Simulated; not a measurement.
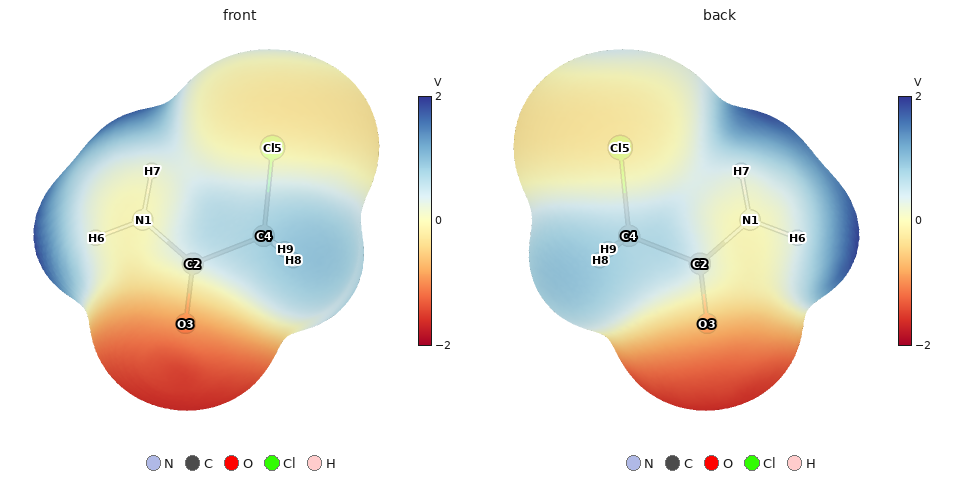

C2H4ClNO (SMILES NC(=O)CCl). The electrostatic potential painted on the density surface at 0.001 e/bohr³, seen from the front and from behind; red is negative and blue positive.

Geometry: PBE0-D4/def2-TZVP.

All numbers below come from RKS PBE0-D4/def2-TZVPP.

```xyz
9

N    -0.0988    1.1274    0.7543
C     0.4076   -0.0960    0.5307
O     1.1897   -0.6627    1.2631
C    -0.0327   -0.8212   -0.7291
Cl   -1.1740    0.0436   -1.7875
H     0.1848    1.6176    1.5842
H    -0.7443    1.5488    0.1104
H    -0.5012   -1.7571   -0.4298
H     0.8573   -1.0468   -1.3136
```

Where is the surface potential most negative and most positive?

Answer. The most negative region (about −1.6 V) lies over O3, the most positive (about +1.9 V) over H6. O3 is a likely acceptor of a hydrogen bond.

A run of the PBE0-D4/def2-TZVPP single point behind this (9 atoms in its input) needed 4.4 s on 2 threads of Arm Neoverse V1. The host was shared, so the time is rough. The program was a development build.
